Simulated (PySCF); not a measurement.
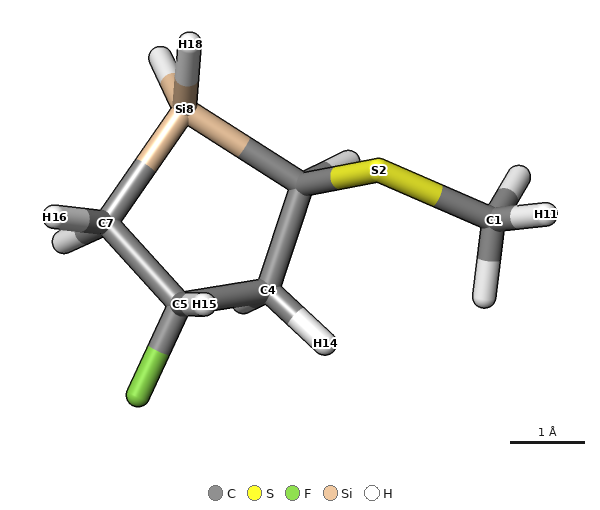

*The structure (stick view, seen on its broad side; atoms are numbered from 1 in the order of the input).*

**C₅H₁₁FSSi: NMR shielding calculation**

System: C₅H₁₁FSSi.
Method: GIAO wB97X-D/pcSseg-1 NMR shielding, non-relativistic, IEF-PCM chloroform (PySCF 2.14.0).

The geometry comes from this level: GFN2-xTB. Figures and captions count atoms from 1; the log counts them from 0 in places.

## Input file
```
{"job": {"xc": "wB97X-D", "basis": "pcSseg-1", "solvent": "chloroform", "kind": "nmr", "pop": false}, "charge": 0, "multiplicity": 1}
C      3.034292    -0.199236     0.140890
S      1.587232     0.627217     0.865560
C      0.406832     0.493806    -0.527858
C     -0.202127    -0.899481    -0.612755
C     -1.322868    -0.973947     0.418668
F     -2.017388    -2.162203     0.278864
C     -2.252655     0.217906     0.223170
Si    -1.084024     1.660073    -0.200807
H      3.350109     0.340264    -0.748212
H      2.794053    -1.230584    -0.101786
H      3.816263    -0.170322     0.892272
H      0.979971     0.732147    -1.423283
H     -0.633181    -1.050435    -1.605999
H      0.530921    -1.689969    -0.440135
H     -0.904554    -0.986263     1.432334
H     -2.873696     0.374387     1.102067
H     -2.922769    -0.006501    -0.607617
H     -0.837261     2.566953     0.914690
H     -1.458954     2.365439    -1.428159
```

The first line tells a small driver script what to run in PySCF; the rest is the geometry in Å.

Run as:
```bash
OMP_NUM_THREADS=1 python <driver script> task.json out
```

## Output
```
coarse grid: 16584 points
cycle   1  E = -984.4023838642  dE =  1.039e+00  |g| = 5.469e-01  |ddm| = 3.820e+00
cycle   2  E = -984.4182065236  dE = -1.582e-02  |g| = 5.670e-01  |ddm| = 7.895e-01
cycle   3  E = -984.4641258817  dE = -4.592e-02  |g| = 5.544e-02  |ddm| = 3.469e-01
cycle   4  E = -984.4647202684  dE = -5.944e-04  |g| = 2.484e-02  |ddm| = 7.091e-02
cycle   5  E = -984.4648605343  dE = -1.403e-04  |g| = 4.785e-03  |ddm| = 2.936e-02
cycle   6  E = -984.4648676542  dE = -7.120e-06  |g| = 1.296e-03  |ddm| = 8.955e-03
final grid: 150408 points
cycle   7  E = -984.5276628084  dE = -2.404e-04  |g| = 7.874e-03  |ddm| = 4.482e-02
cycle   8  E = -984.5276647618  dE = -1.953e-06  |g| = 7.880e-03  |ddm| = 1.220e-02
cycle   9  E = -984.5276744898  dE = -9.728e-06  |g| = 8.410e-04  |ddm| = 5.097e-03
cycle  10  E = -984.5276746325  dE = -1.427e-07  |g| = 3.299e-04  |ddm| = 1.253e-03
cycle  11  E = -984.5276746577  dE = -2.524e-08  |g| = 8.803e-05  |ddm| = 4.629e-04
cycle  12  E = -984.5276746602  dE = -2.422e-09  |g| = 1.663e-05  |ddm| = 1.574e-04
cycle  13  E = -984.5276746603  dE = -1.726e-10  |g| = 8.626e-06  |ddm| = 6.510e-05
```

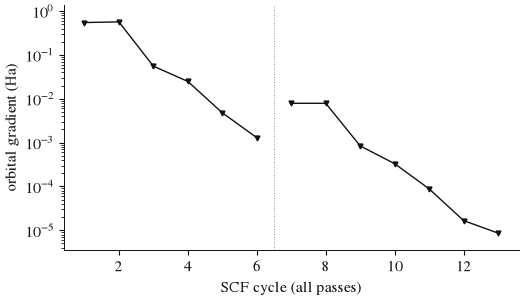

*Convergence of the self-consistent field: orbital gradient against the SCF cycle. The dotted line marks the change from a coarse to the final integration grid.*

The first 6 cycles use a coarse grid, the final grid takes over at cycle 7, and the field converges after 13 cycles in all.

```
converged SCF energy = -984.5276746603

GIAO shielding tensors (ppm)
atom      isotropic    diamagn.    paramagn.     s11        s22        s33       span
  0 C      164.612     251.344     -86.732    140.550    165.165    188.122     47.572
  1 S      532.791    1058.663    -525.872    362.685    477.409    758.278    395.593
  2 C      157.574     256.009     -98.435    148.846    152.548    171.327     22.481
  3 C      145.478     250.394    -104.916    131.194    144.438    160.804     29.610
  4 C       88.735     246.707    -157.972     38.328     74.488    153.389    115.061
  5 F      386.846     472.275     -85.429    364.546    382.449    413.543     48.997
  6 C      170.921     254.930     -84.009    149.445    165.193    198.124     48.679
  7 Si     376.301     879.912    -503.611    333.891    375.610    419.401     85.510
  8 H       29.658      30.049      -0.392     24.516     27.390     37.067     12.550
  9 H       29.249      31.208      -1.959     23.453     28.718     35.576     12.123
 10 H       29.851      28.741       1.110     24.501     26.311     38.740     14.239
 11 H       29.707      33.807      -4.100     24.273     28.874     35.974     11.701
 12 H       30.028      32.348      -2.320     26.486     27.781     35.817      9.330
 13 H       29.439      32.613      -3.174     24.283     29.957     34.076      9.793
 14 H       26.414      31.453      -5.038     23.075     27.337     28.831      5.757
 15 H       30.206      29.211       0.994     26.110     27.045     37.462     11.352
 16 H       30.664      30.157       0.508     26.574     28.132     37.288     10.714
 17 H       27.824      29.285      -1.461     24.023     26.314     33.137      9.114
 18 H       27.325      29.097      -1.771     23.911     24.631     33.434      9.523
```

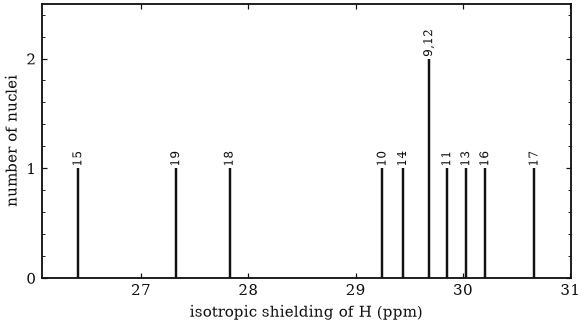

*Isotropic shieldings of the hydrogen nuclei in this fixed geometry, labelled by atom number; shielding grows to the right, so chemical shift grows to the left.*

The least shielded is H15 (26.4 ppm), the most shielded H17 (30.7 ppm).

## Summary

```csv
quantity,value
outcome,converged
total energy,−984.527675 hartree
HOMO,−8.34 eV
LUMO,2.35 eV
dipole moment,2.40 D
"isotropic shielding, C",88.7 to 170.9 ppm
"isotropic shielding, S",532.8 ppm
"isotropic shielding, F",386.8 ppm
"isotropic shielding, Si",376.3 ppm
"isotropic shielding, H",26.4 to 30.7 ppm
hardware,"1 CPU thread, shared host"
wall time,41 s
peak memory,1.3 GiB
```

Hardware used: one thread of AMD EPYC 7B13. The machine was shared with other jobs.
